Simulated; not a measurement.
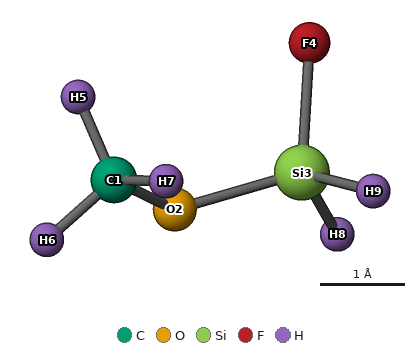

Figure 1. The starting structure (ball-and-stick view, seen at a tilt; atoms are numbered from 1 in the order of the input). Bond lengths as drawn: C–H 1.09 to 1.10 Å, C–O 1.41 Å, F–Si 1.60 Å, H–Si 1.47 to 1.48 Å and O–Si 1.62 Å.

**Geometry relaxation of CH$_{5}$FOSi**

The run: geometry relaxation of CH$_{5}$FOSi. Method and program: B3LYP/6-31G*, RKS.

The geometry comes from this level: PBE0-D4/def2-TZVP. Figures and captions count atoms from 1; the log counts them from 0 in places.

### Log
```
The last accepted step is kept in runs//last_step.txt (removed where the run ends without a failure and the disk answers)
Functional definition: B3LYP
  name "B3LYP"
  parameter a0 = 0.2
  parameter ax = 0.72
  parameter ac = 0.81
  exchange = (1 - a0 - ax)*slater_x + ax*b88_x + a0*exact_x
  correlation = (1 - ac)*vwn_rpa_c + ac*lyp_c
782 factors; integrals over basis functions are off by at most 3.7e-4 eV
mean field evaluation 1: about -13757.4634 eV, gradient 5.3e1 eV
mean field evaluation 2: about -13749.9319 eV, gradient 8.4e1 eV
mean field evaluation 4: about -13762.3293 eV, gradient 3.8e0 eV
mean field evaluation 8: about -13762.3699 eV, gradient 2.6e-2 eV
mean field -13762.36989188 eV, -505.7577650572 hartree, gradient 2.5e-5 eV, S^2 0.000000; 0 other end points of the search recorded, 0 dependent functions left out
the calculation of the forces begins
reference -13762.37010758 eV, -505.7577729840 hartree; 21, 21 occupied and 53, 53 virtual orbitals, 782 factors
relax step   1: F+E_penalty+E_count = -13762.36989188 eV  Δ(F+E_penalty+E_count) = +0.000e0 eV  max|allowed force component| = 5.232e-1 eV/Å  Δτ_max = 0.0000 Å  (23 SCF iters, accepted)
these checks for a lower state are left out or cut short: starts, cluster_reference, orbital_swaps, neighbouring_geometries, increment
782 factors; integrals over basis functions are off by at most 3.7e-4 eV
mean field evaluation 16: about -13762.3646 eV, gradient 2.1e-3 eV
mean field -13762.38089186 eV, -505.7581692991 hartree, gradient 6.3e-5 eV, S^2 0.000000; 0 other end points of the search recorded, 0 dependent functions left out
the calculation of the forces begins
reference -13762.38110793 eV, -505.7581772396 hartree; 21, 21 occupied and 53, 53 virtual orbitals, 782 factors
relax step   2: F+E_penalty+E_count = -13762.38089186 eV  Δ(F+E_penalty+E_count) = -1.100e-2 eV  max|allowed force component| = 3.304e-1 eV/Å  Δτ_max = 0.0212 Å  (26 SCF iters, accepted)
these checks for a lower state are left out or cut short: starts, cluster_reference, orbital_swaps, neighbouring_geometries, increment
782 factors; integrals over basis functions are off by at most 3.7e-4 eV
mean field -13762.38503244 eV, -505.7583214624 hartree, gradient 6.3e-5 eV, S^2 0.000000; 0 other end points of the search recorded, 0 dependent functions left out
the calculation of the forces begins
reference -13762.38524884 eV, -505.7583294153 hartree; 21, 21 occupied and 53, 53 virtual orbitals, 782 factors
relax step   3: F+E_penalty+E_count = -13762.38503244 eV  Δ(F+E_penalty+E_count) = -4.141e-3 eV  max|allowed force component| = 4.688e-2 eV/Å  Δτ_max = 0.0221 Å  (25 SCF iters, accepted)
these checks for a lower state are left out or cut short: starts, cluster_reference, orbital_swaps, neighbouring_geometries, increment
782 factors; integrals over basis functions are off by at most 3.7e-4 eV
mean field -13762.38520087 eV, -505.7583276523 hartree, gradient 6.4e-5 eV, S^2 0.000000; 0 other end points of the search recorded, 0 dependent functions left out
the calculation of the forces begins
reference -13762.38541711 eV, -505.7583355991 hartree; 21, 21 occupied and 53, 53 virtual orbitals, 782 factors
relax step   4: F+E_penalty+E_count = -13762.38520087 eV  Δ(F+E_penalty+E_count) = -1.684e-4 eV  max|allowed force component| = 5.563e-2 eV/Å  Δτ_max = 0.0217 Å  (25 SCF iters, accepted)
these checks for a lower state are left out or cut short: starts, cluster_reference, orbital_swaps, neighbouring_geometries, increment
782 factors; integrals over basis functions are off by at most 3.7e-4 eV
mean field evaluation 32: about -13762.3857 eV, gradient 6.7e-2 eV
mean field -13762.38568466 eV, -505.7583454312 hartree, gradient 6.4e-5 eV, S^2 0.000000; 0 other end points of the search recorded, 0 dependent functions left out
the calculation of the forces begins
reference -13762.38590083 eV, -505.7583533754 hartree; 21, 21 occupied and 53, 53 virtual orbitals, 782 factors
relax step   5: F+E_penalty+E_count = -13762.38568466 eV  Δ(F+E_penalty+E_count) = -4.838e-4 eV  max|allowed force component| = 2.257e-2 eV/Å  Δτ_max = 0.0106 Å  (25 SCF iters, accepted)
these checks for a lower state are left out or cut short: starts, cluster_reference, orbital_swaps, neighbouring_geometries, increment
782 factors; integrals over basis functions are off by at most 3.7e-4 eV
mean field -13762.38582997 eV, -505.7583507714 hartree, gradient 1.2e-5 eV, S^2 0.000000; 0 other end points of the search recorded, 0 dependent functions left out
the calculation of the forces begins
reference -13762.38604603 eV, -505.7583587113 hartree; 21, 21 occupied and 53, 53 virtual orbitals, 782 factors
relax step   6: F+E_penalty+E_count = -13762.38582997 eV  Δ(F+E_penalty+E_count) = -1.453e-4 eV  max|allowed force component| = 3.657e-3 eV/Å  Δτ_max = 0.0115 Å  (22 SCF iters, accepted)
these checks for a lower state are left out or cut short: starts, cluster_reference, orbital_swaps, neighbouring_geometries, increment
782 factors; integrals over basis functions are off by at most 3.7e-4 eV
mean field -13762.38583672 eV, -505.7583510193 hartree, gradient 7.4e-6 eV, S^2 0.000000; 0 other end points of the search recorded, 0 dependent functions left out
the calculation of the forces begins
reference -13762.38605276 eV, -505.7583589585 hartree; 21, 21 occupied and 53, 53 virtual orbitals, 782 factors
relax step   7: F+E_penalty+E_count = -13762.38583672 eV  Δ(F+E_penalty+E_count) = -6.745e-6 eV  max|allowed force component| = 3.764e-3 eV/Å  Δτ_max = 0.0029 Å  (22 SCF iters, accepted)
these checks for a lower state are left out or cut short: starts, cluster_reference, orbital_swaps, neighbouring_geometries, increment
782 factors; integrals over basis functions are off by at most 3.7e-4 eV
mean field -13762.38583796 eV, -505.7583510649 hartree, gradient 4.6e-5 eV, S^2 0.000000; 0 other end points of the search recorded, 0 dependent functions left out
the calculation of the forces begins
reference -13762.38605399 eV, -505.7583590039 hartree; 21, 21 occupied and 53, 53 virtual orbitals, 782 factors
relax step   8: F+E_penalty+E_count = -13762.38583796 eV  Δ(F+E_penalty+E_count) = -1.242e-6 eV  max|allowed force component| = 1.126e-3 eV/Å  Δτ_max = 0.0014 Å  (18 SCF iters, accepted)
782 factors; integrals over basis functions are off by at most 3.7e-4 eV
mean field evaluation 64: about -13762.3858 eV, gradient 1.9e-4 eV
```

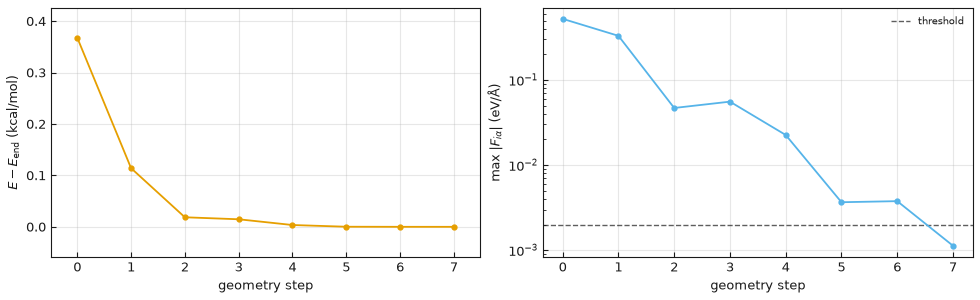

Figure 2. Progress of the relaxation, step by step (the first geometry is step 0 here and step 1 in the log).

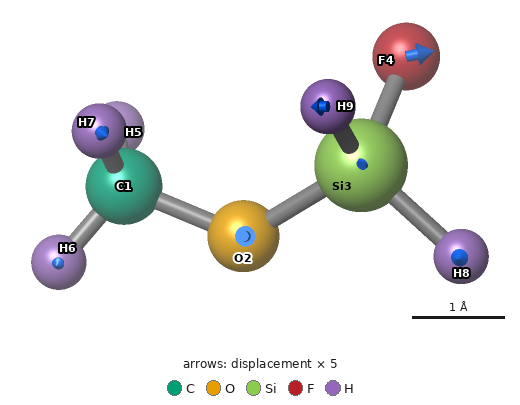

Figure 3. The starting structure with the displacements as blue arrows, magnified 5 times (ball-and-stick view, seen at a tilt). The two geometries are laid on each other by the best rigid fit. The largest move after the best rigid fit is that of F4, 0.063 Å. Largest moves by element: F 0.063 Å, O 0.050 Å, H 0.044 Å, Si 0.018 Å, C 0.008 Å. Distances before and after: O2–Si3 1.623 → 1.642 Å, Si3–F4 1.598 → 1.612 Å, C1–O2 1.412 → 1.424 Å. After 7 geometry steps the energy has fallen by 0.37 kcal/mol. The largest force component goes from 0.52 to 0.0011 eV/Å. (Atoms are counted from 1 in the order of the input.)

```
mean field -13762.38583796 eV, -505.7583510649 hartree, gradient 4.6e-5 eV, S^2 0.000000; 1 other end points of the search recorded, 0 dependent functions left out
the calculation of the forces begins
reference -13762.38605399 eV, -505.7583590039 hartree; 21, 21 occupied and 53, 53 virtual orbitals, 782 factors
Total energy: -13762.38605399 eV, -505.7583590039 hartree
Atom 0 at    -0.281934     1.158301    -0.688173 Å, force     0.000073    -0.001126    -0.000633 eV/Å
Atom 1 at    -0.751694    -0.087206    -0.182023 Å, force     0.001032     0.000623     0.000175 eV/Å
Atom 2 at     0.177232    -1.140006     0.669762 Å, force    -0.000327     0.000237     0.000327 eV/Å
Atom 3 at     1.215873    -1.926121    -0.279775 Å, force    -0.000145    -0.000116    -0.000564 eV/Å
Atom 4 at     0.197666     1.022043    -1.664498 Å, force     0.000308     0.000613    -0.000273 eV/Å
Atom 5 at    -1.142217     1.822654    -0.807800 Å, force    -0.000595     0.000443     0.000146 eV/Å
Atom 6 at     0.434954     1.631128    -0.002748 Å, force    -0.000468    -0.000631     0.000017 eV/Å
Atom 7 at    -0.749223    -2.124270     1.264102 Å, force    -0.000187    -0.000195     0.000098 eV/Å
Atom 8 at     0.987744    -0.402724     1.673953 Å, force     0.000310     0.000152     0.000707 eV/Å
Dipole moment:     0.011608     0.340150     0.081618 e Å
```

### Trajectory as extended XYZ (Å, eV, eV/Å), 8 frames, from step=1 to step=8
```
9
Properties=species:S:1:pos:R:3:forces:R:3 step=1 energy=-13762.36989
C    -0.2802    1.1507   -0.6884    0.0809   0.2112  -0.0752
O    -0.7436   -0.0642   -0.1380   -0.5232   0.0903  -0.1409
Si    0.1689   -1.1277    0.6799    0.1138  -0.2118   0.4726
F     1.2020   -1.8652   -0.2901    0.3631  -0.2863  -0.3373
H     0.1896    0.9790   -1.6608    0.0433   0.0034  -0.0985
H    -1.1359    1.8136   -0.8230   -0.0724   0.0743  -0.0227
H     0.4434    1.6435   -0.0290    0.0705   0.0602   0.0566
H    -0.7482   -2.1417    1.2319   -0.0553   0.0112   0.0608
H     0.9924   -0.4342    1.7003   -0.0207   0.0476   0.0846
9
Properties=species:S:1:pos:R:3:forces:R:3 step=2 energy=-13762.38089
C    -0.2819    1.1562   -0.6905    0.0721   0.1238  -0.0413
O    -0.7443   -0.0676   -0.1429   -0.2948   0.1026  -0.1241
Si    0.1756   -1.1356    0.6767    0.0497  -0.1035   0.3304
F     1.2086   -1.8846   -0.2953    0.1916  -0.1507  -0.1647
H     0.1911    0.9907   -1.6649    0.0083  -0.0058  -0.0230
H    -1.1405    1.8187   -0.8258   -0.0285   0.0051   0.0028
H     0.4403    1.6513   -0.0275    0.0139   0.0067   0.0208
H    -0.7484   -2.1370    1.2455   -0.0162   0.0045  -0.0008
H     0.9879   -0.4382    1.7074    0.0038   0.0172   0.0000
9
Properties=species:S:1:pos:R:3:forces:R:3 step=3 energy=-13762.38503
C    -0.2827    1.1612   -0.6913    0.0328   0.0238   0.0066
O    -0.7479   -0.0703   -0.1517   -0.0469  -0.0187  -0.0126
Si    0.1791   -1.1411    0.6777    0.0024   0.0231   0.0161
F     1.2134   -1.9060   -0.2929    0.0128  -0.0143  -0.0012
H     0.1958    1.0016   -1.6652   -0.0049   0.0005   0.0136
H    -1.1450    1.8204   -0.8270    0.0068  -0.0096   0.0046
H     0.4342    1.6543   -0.0195   -0.0082  -0.0084  -0.0076
H    -0.7521   -2.1336    1.2520    0.0085   0.0078  -0.0035
H     0.9936   -0.4327    1.7006   -0.0033  -0.0041  -0.0159
9
Properties=species:S:1:pos:R:3:forces:R:3 step=4 energy=-13762.38520
C    -0.2814    1.1603   -0.6900    0.0313   0.0148   0.0179
O    -0.7490   -0.0746   -0.1600   -0.0556  -0.0355  -0.0239
Si    0.1776   -1.1417    0.6747   -0.0155   0.0317   0.0179
F     1.2137   -1.9124   -0.2888    0.0239  -0.0116  -0.0072
H     0.1944    1.0070   -1.6659   -0.0019   0.0024   0.0038
H    -1.1421    1.8227   -0.8176    0.0011  -0.0004   0.0002
H     0.4387    1.6452   -0.0156   -0.0098  -0.0075  -0.0087
H    -0.7474   -2.1363    1.2560    0.0009   0.0194  -0.0074
H     0.9840   -0.4164    1.6901    0.0257  -0.0133   0.0074
9
Properties=species:S:1:pos:R:3:forces:R:3 step=5 energy=-13762.38568
C    -0.2821    1.1599   -0.6890    0.0157   0.0024   0.0132
O    -0.7513   -0.0796   -0.1691   -0.0126  -0.0226  -0.0073
Si    0.1778   -1.1407    0.6721   -0.0033   0.0064  -0.0074
F     1.2134   -1.9206   -0.2864   -0.0042   0.0093   0.0080
H     0.1994    1.0133   -1.6630   -0.0017   0.0016   0.0003
H    -1.1430    1.8217   -0.8171    0.0005   0.0015  -0.0007
H     0.4335    1.6413   -0.0076   -0.0060  -0.0043  -0.0047
H    -0.7479   -2.1293    1.2609   -0.0021   0.0069  -0.0033
H     0.9886   -0.4123    1.6820    0.0138  -0.0012   0.0019
9
Properties=species:S:1:pos:R:3:forces:R:3 step=6 energy=-13762.38583
C    -0.2819    1.1581   -0.6884   -0.0022   0.0022  -0.0037
O    -0.7526   -0.0855   -0.1788    0.0004  -0.0018   0.0028
Si    0.1771   -1.1397    0.6706    0.0017   0.0001  -0.0009
F     1.2157   -1.9224   -0.2818   -0.0010  -0.0003   0.0025
H     0.1974    1.0189   -1.6645   -0.0006   0.0013   0.0007
H    -1.1417    1.8230   -0.8096    0.0023  -0.0018   0.0004
H     0.4355    1.6322   -0.0045    0.0006   0.0000   0.0019
H    -0.7490   -2.1257    1.2628    0.0009   0.0011  -0.0004
H     0.9878   -0.4051    1.6770   -0.0021  -0.0008  -0.0031
9
Properties=species:S:1:pos:R:3:forces:R:3 step=7 energy=-13762.38584
C    -0.2819    1.1582   -0.6884    0.0006   0.0009   0.0038
O    -0.7521   -0.0866   -0.1809    0.0010  -0.0003  -0.0026
Si    0.1772   -1.1398    0.6700    0.0004  -0.0004  -0.0001
F     1.2159   -1.9248   -0.2804   -0.0006   0.0003   0.0004
H     0.1975    1.0212   -1.6647   -0.0003  -0.0013  -0.0002
H    -1.1420    1.8228   -0.8082   -0.0006   0.0006  -0.0004
H     0.4353    1.6311   -0.0034   -0.0004   0.0006  -0.0011
H    -0.7491   -2.1247    1.2636   -0.0005  -0.0006   0.0004
H     0.9876   -0.4035    1.6750    0.0003   0.0003  -0.0002
9
Properties=species:S:1:pos:R:3:forces:R:3 step=8 energy=-13762.38584
C    -0.2819    1.1583   -0.6882    0.0001  -0.0011  -0.0006
O    -0.7517   -0.0872   -0.1820    0.0010   0.0006   0.0002
Si    0.1772   -1.1400    0.6698   -0.0003   0.0002   0.0003
F     1.2159   -1.9261   -0.2798   -0.0001  -0.0001  -0.0006
H     0.1977    1.0220   -1.6645    0.0003   0.0006  -0.0003
H    -1.1422    1.8227   -0.8078   -0.0006   0.0004   0.0001
H     0.4350    1.6311   -0.0027   -0.0005  -0.0006   0.0000
H    -0.7492   -2.1243    1.2641   -0.0002  -0.0002   0.0001
H     0.9877   -0.4027    1.6740    0.0003   0.0002   0.0007
```

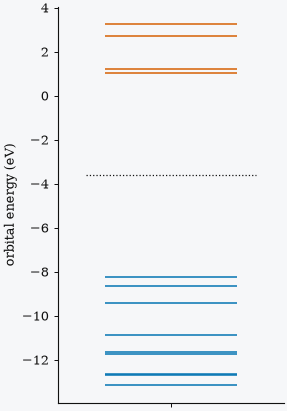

Figure 4. Orbital energies near the frontier; the dotted line parts filled from empty levels, and levels within 0.02 eV of each other stand side by side. Highest filled −8.26 eV, lowest empty 1.05 eV, 9.31 eV apart.

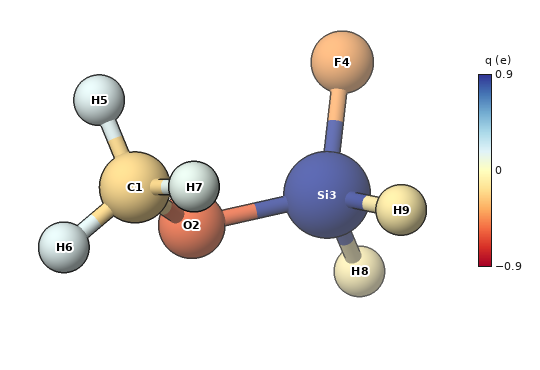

Figure 5. Mulliken charges, as the colour of each atom (ball-and-stick view, seen at a tilt; atoms are numbered from 1 in the order of the input; Mulliken charges depend strongly on the basis). By element: C −0.20, O −0.54, Si +0.86, F −0.38 and H −0.12 to +0.17 e.

This output came from the following input.

### Input
```yaml
crystal:
  periodic: [false, false, false]
  atoms:
    - {symbol: C, position_ang: [-0.280200, 1.150700, -0.688400]}
    - {symbol: O, position_ang: [-0.743600, -0.064200, -0.138000]}
    - {symbol: Si, position_ang: [0.168900, -1.127700, 0.679900]}
    - {symbol: F, position_ang: [1.202000, -1.865200, -0.290100]}
    - {symbol: H, position_ang: [0.189600, 0.979000, -1.660800]}
    - {symbol: H, position_ang: [-1.135900, 1.813600, -0.823000]}
    - {symbol: H, position_ang: [0.443400, 1.643500, -0.029000]}
    - {symbol: H, position_ang: [-0.748200, -2.141700, 1.231900]}
    - {symbol: H, position_ang: [0.992400, -0.434200, 1.700300]}
basis:
  gaussian: {orbitals: "6-31G*"}
hamiltonian: {xc: {name: B3LYP}}
relax: {f_tol: 0.002}
output: {orbitals: {seedname: orbitals}}
```

Run as:
```bash
dft run run.yaml --threads 1 --pin off --max-ram 3480MiB --events-out events.jsonl --progress --plain --runs-dir runs
```

### Summary

- outcome: converged
- total energy: −505.758359 hartree
- basis functions: 74
- largest force: 0.001 eV/Å
- SCF solution under orbital rotations: stable
- HOMO: −8.26 eV
- LUMO: 1.05 eV
- dipole moment: 1.68 D
- hardware: 1 thread of Arm Neoverse V2, 24 GiB of memory available, shared host
- wall time: 26 s
- peak memory: 0.16 GiB
